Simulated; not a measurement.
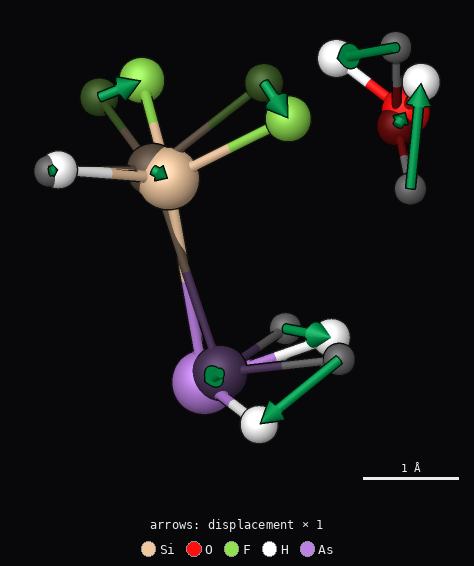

This is a relaxation of SiAsH5OF2. The starting structure is drawn faded, the final one solid; green arrows show the displacements, at their true length. The two geometries are superimposed by the best rigid fit.

A ball-and-stick model, seen at a tilt.

The run was meant to prepare an end point of a later path (reaction) calculation, from a guessed geometry; whether the relaxed structure still is that end point isn't judged here.

Theory: RKS CAM-B3LYP-D4/def2-SVP.

Input
```yaml
crystal:
  periodic: [false, false, false]
  atoms:
    - { symbol: Si, position_ang: [-1.13891, 0.266423, -0.538568] }
    - { symbol: O, position_ang: [1.700357, 0.748758, 0.530217] }
    - { symbol: F, position_ang: [-0.50673, 1.186962, -1.697311] }
    - { symbol: F, position_ang: [-0.96364, 1.044099, 0.876631] }
    - { symbol: H, position_ang: [-2.600593, 0.210971, -0.766609] }
    - { symbol: H, position_ang: [1.2781, 0.010409, 0.990025] }
    - { symbol: As, position_ang: [-0.175818, -1.8395, -0.544183] }
    - { symbol: H, position_ang: [1.259942, 1.516595, 0.913884] }
    - { symbol: H, position_ang: [-0.072334, -1.857015, 0.974404] }
    - { symbol: H, position_ang: [1.219527, -1.287602, -0.73829] }
basis:
  gaussian: { orbitals: def2-SVP }
hamiltonian:
  xc: cam_b3lyp
  dispersion: d4
relax:
  f_tol: 0.03
  max_steps: 50
```

Run as
```bash
dft run input.yaml --threads 4 --pin off --max-ram 5120MiB --backend cpu --events-out ev --progress --plain --runs-dir out
```

Which element moves most?

Hydrogen: up to 1.14 Å, against 0.50 Å for fluorine.

What happened in the run?

The atom that moves furthest after the best rigid fit is H6 (1.14 Å). Largest moves by element: H 1.14 Å, F 0.50 Å, As 0.32 Å, Si 0.20 Å, O 0.19 Å. Some distances before and after: Si1–As7 2.316 → 2.335 Å, Si1–F3 1.609 → 1.624 Å, As7–H10 1.513 → 1.517 Å. Among the angles between lasting bonds that change: Si1–As7–H10 93.0° → 89.4°, F3–Si1–F4 108.1° → 105.1°, H5–Si1–As7 112.1° → 114.2°. Among other motions, groups turn about Si1–As7 by about 30°. Over 15 accepted moves (18 points after the start) the energy falls by 5.45 kcal/mol. The largest force component goes from 0.59 to 0.019 eV/Å. The line search rejected the trial steps at points 6, 12, 14 of the run, counted from 0. Cost: 75 s on 4 threads of Arm Neoverse N1, on a shared host, peak memory 0.36 GiB.
